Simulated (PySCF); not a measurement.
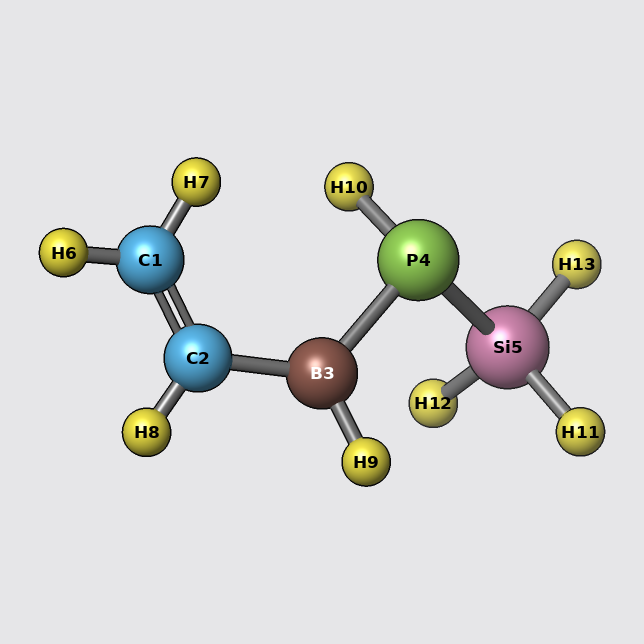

The computed structure is the end point of a PBE0-D3(BJ)/def2-SVP optimisation. No frequency run is at hand to confirm it as a minimum. Electric field gradients from the ground-state density, B3LYP/6-31G* (PySCF 2.14.0), non-relativistic apart from any core potentials.

Give the largest field-gradient component, the quadrupole coupling constant and the asymmetry for 11B at B3 (Q = 40.59 mb), 2H at H6 (Q = 2.86 mb), 2H at H7 (Q = 2.86 mb), 2H at H8 (Q = 2.86 mb), 2H at H9 (Q = 2.86 mb).

```json
{"atom": "B3", "V_zz (a.u.)": "0.451", "e²qQ/h (MHz)": "4.30", "η": "0.23"}
{"atom": "H6", "V_zz (a.u.)": "0.285", "e²qQ/h (MHz)": "0.192", "η": "0.03"}
{"atom": "H7", "V_zz (a.u.)": "0.282", "e²qQ/h (MHz)": "0.190", "η": "0.04"}
{"atom": "H8", "V_zz (a.u.)": "0.281", "e²qQ/h (MHz)": "0.189", "η": "0.04"}
{"atom": "H9", "V_zz (a.u.)": "0.191", "e²qQ/h (MHz)": "0.129", "η": "0.06"}
```

Run time: the B3LYP/6-31G* indirect spin-spin coupling run behind this (13 atoms in its input) took 12 s of wall time on one thread of Arm Neoverse V2, with a peak memory of 0.54 GiB. The host was shared, so the time is rough.
